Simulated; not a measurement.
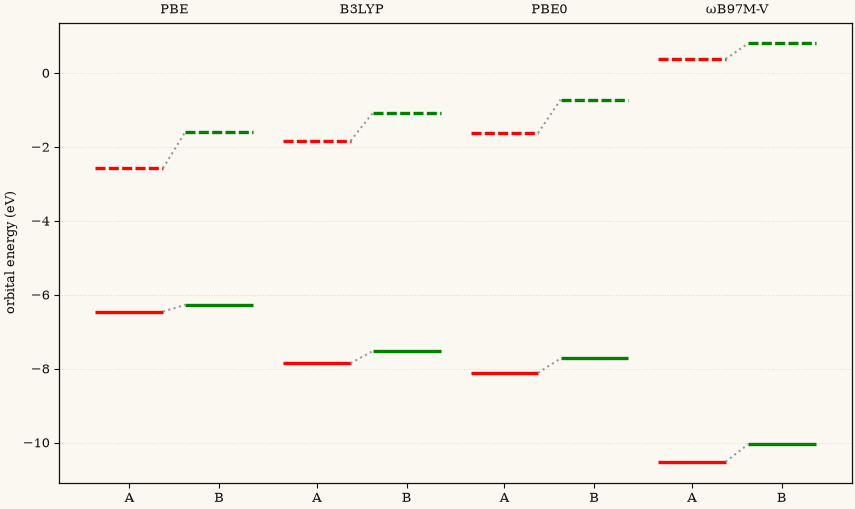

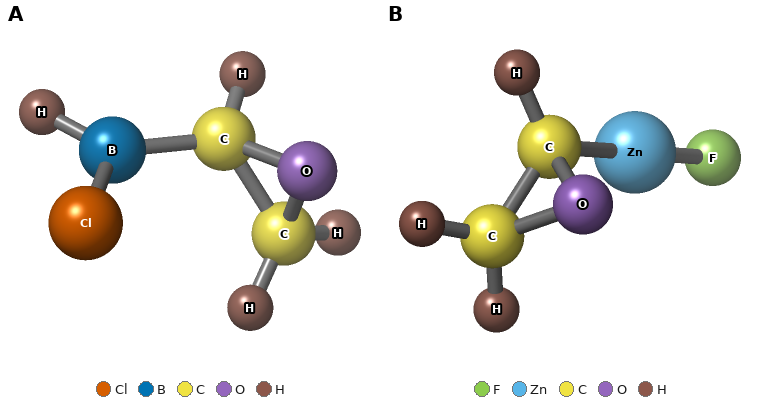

One change: A, C₂H₄BClO (SMILES ClB[C@@H]1CO1), becomes B, C₂H₃FOZn (SMILES [F][Zn][C@H]1CO1). BHCl (bound through B) on C is replaced by ZnF (bound through Zn). HOMO (solid) and LUMO (dashed) computed in def2-TZVPP at PBE0-D4/def2-TZVP geometries, both minima by their frequencies, gas phase. Empty levels above zero depend strongly on the basis.

> What does the change do to HOMO and LUMO?

PBE: the HOMO rises by 0.18 eV, the LUMO rises by 0.99 eV, and the separation goes from 3.88 to 4.69 eV. B3LYP: the HOMO rises by 0.33 eV, the LUMO rises by 0.76 eV, and the separation goes from 6.02 to 6.45 eV. PBE0: the HOMO rises by 0.39 eV, the LUMO rises by 0.91 eV, and the separation goes from 6.49 to 7.00 eV. ωB97M-V: the HOMO rises by 0.47 eV, the LUMO rises by 0.42 eV, and the separation goes from 10.90 to 10.85 eV.

> Do the functionals agree on the effect?

They agree on the direction for both levels; the HOMO shift lies between 0.18 and 0.47 eV and the LUMO shift between 0.42 and 0.99 eV, while the separations themselves differ by up to 7.0 eV between functionals.

Known limits of this run: one conformer of each flexible molecule.
